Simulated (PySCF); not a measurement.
**Atomic calculation, with input and output: F**

System: F, configuration 1s2 2s2 2p5, multiplicity 2.
Method: unrestricted PBE, Sapporo-DZP-2012, spin-free X2C-1e, Gaussian nucleus (PySCF).

### The input
```python
from pyscf import gto, scf, dft, mp, cc
import basis_set_exchange as bse
mol = gto.M(atom="F 0 0 0", charge=0, spin=1, symmetry="D2h",
            basis=gto.basis.parse(bse.get_basis("Sapporo-DZP-2012", elements=["F"], fmt="nwchem", header=False)),
            nucmod="G")
mf = dft.UKS(mol, xc="PBE").sfx2c1e()
mf.irrep_nelec = {'Ag': (2, 2), 'B1u': (1, 1), 'B2u': (1, 1), 'B3u': (1, 0)}
mf.kernel()
```

The script is an equivalent of what the driver set up; the driver started from orbitals of its own, so the log can be shorter than this script's would be, and it computed the properties (radii, ⟨L²⟩, response) afterwards. It also set what the script leaves out: hgrid = 0.8. It held the occupations shell by shell, which the script's counts by irreducible representation don't always enforce.

Hardware: 1 thread of AMD EPYC, 23 GiB of memory available, shared host.

Launched within a batch (the task file carries these settings):
```bash
OMP_NUM_THREADS=1 python <driver script> TASK.json OUT
```

### The program's output (extracts)
```
damping factor = 0
level_shift factor = 0
DIIS = <class 'pyscf.scf.diis.CDIIS'>
diis_start_cycle = 1
diis_space = 10
diis_damp = 0
SCF conv_tol = 1e-09
SCF conv_tol_grad = None
number electrons alpha = 5  beta = 4
XC functionals = PBE
    J. P. Perdew, K. Burke, and M. Ernzerhof.,  Phys. Rev. Lett. 77, 3865 (1996)
    J. P. Perdew, K. Burke, and M. Ernzerhof.,  Phys. Rev. Lett. 78, 1396 (1997)
    J. P. Perdew, K. Burke, and M. Ernzerhof.,  Phys. Rev. Lett. 77, 3865 (1996)
    J. P. Perdew, K. Burke, and M. Ernzerhof.,  Phys. Rev. Lett. 78, 1396 (1997)
cycle= 1 E= -99.6347020357186  delta_E= -0.00378  |g|= 0.0406  |ddm|= 0.0513
cycle= 2 E= -99.634647131542  delta_E= 5.49e-05  |g|= 0.0418  |ddm|= 0.0419
cycle= 3 E= -99.6351158077263  delta_E= -0.000469  |g|= 0.000956  |ddm|= 0.0222
cycle= 4 E= -99.6351161076466  delta_E= -3e-07  |g|= 7.56e-05  |ddm|= 0.000617
cycle= 5 E= -99.6351161108861  delta_E= -3.24e-09  |g|= 5.51e-06  |ddm|= 8.4e-05
cycle= 6 E= -99.6351161108977  delta_E= -1.17e-11  |g|= 2.37e-07  |ddm|= 4.56e-06
converged SCF energy = -99.6351161108977  <S^2> = 0.75095466  2S+1 = 2.0009544
```

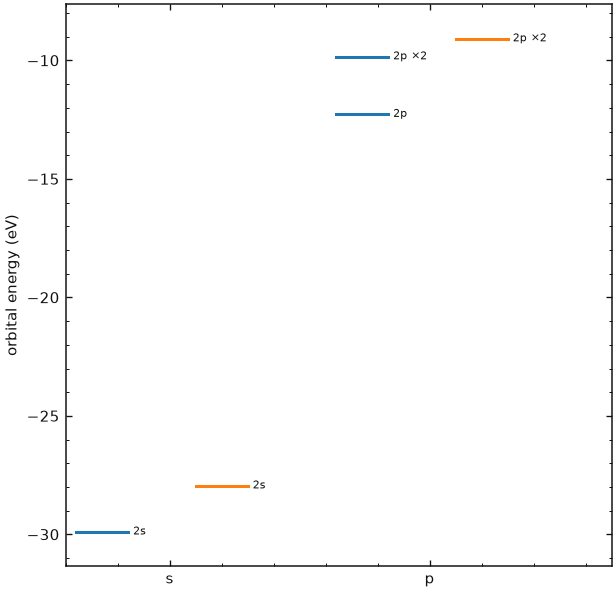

Fig. 1: Orbital energies of the mean field, from the top down to −29.9 eV, by angular momentum, α spin at the left of each column and β at the right; ×n counts the orbitals under one label. The highest filled orbital is 2p β at −9.08 eV, the lowest empty one p β at −8.42 eV.

### Outcome

```tsv
quantity	value
outcome	converged
total energy	−99.635116 hartree
⟨S²⟩	0.751
⟨L²⟩	2.00
SCF iterations	6
```

### What is odd here

One thing in this input was made odd on purpose: grid misses charge; radial grid too coarse. The program ran to the end. Its numbers are those of this setting; this run alone doesn't show how far the oddity moves them.

Time and hardware: the PySCF run behind this took 0.04 s (wall time) on one thread of AMD EPYC 7B13. The machine was shared with other jobs, which can slow a run. Work shared with other runs, such as the integrals, isn't counted.
